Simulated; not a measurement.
```xyz
13

Al   -1.1666    0.0170   -0.1522
C     1.4324   -0.2203    1.2522
C    -0.2981   -0.1894   -1.8639
O    -1.5415    1.5566    0.4455
H     0.7018   -1.0295    1.3372
F    -1.7514   -1.2982    0.6702
H     0.9488    0.7553    1.1482
H     2.0860   -0.4002    0.4004
H     2.0178   -0.2035    2.1711
H     0.2828   -1.1131   -1.9134
H     0.3673    0.6515   -2.0732
H    -1.0378   -0.2272   -2.6694
H    -2.0414    1.7009    1.2471
```

The product side of a reaction path; geometry: PBE0-D4/def2-TZVP.

Computed with an electronic-structure code, RKS PBE0-D4/def2-TZVPP.

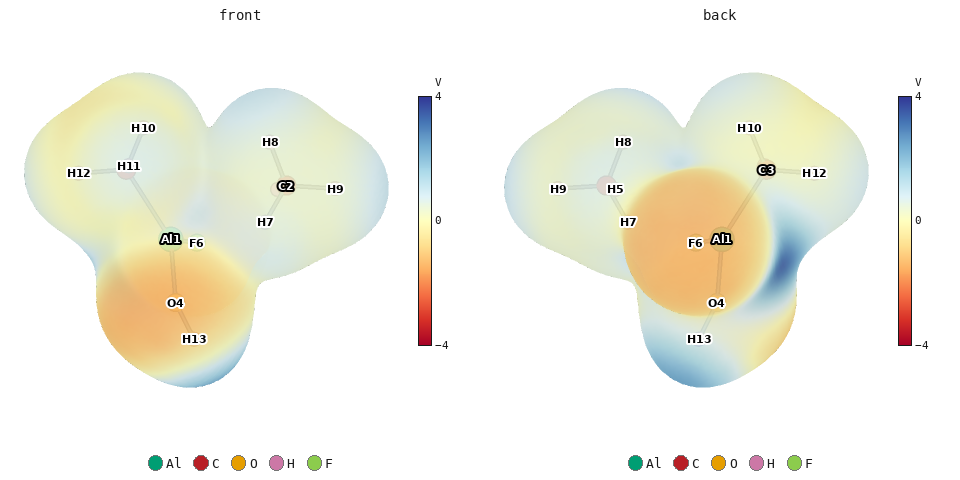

CH4AlFO···CH4. The electrostatic potential painted on the density surface at 0.002 e/bohr³, seen from the front and from behind; red is negative and blue positive.

Q: Describe the electrostatic potential map.

A: The most negative region (about −1.5 V, or −35 kcal/mol for a unit charge) lies over O4 and F6, the most positive (about +3.0 V, or +69 kcal/mol for a unit charge) over Al1.

The PBE0-D4/def2-TZVPP run behind this (13 atoms in its input) took 3.6 s on 8 threads of Intel Xeon at 2.5 GHz. The command was `dft run in.yaml --threads 8 --pin off --events-out ev --progress --plain --max-ram 19148MiB`. The host was shared with other jobs. The program was a development build.
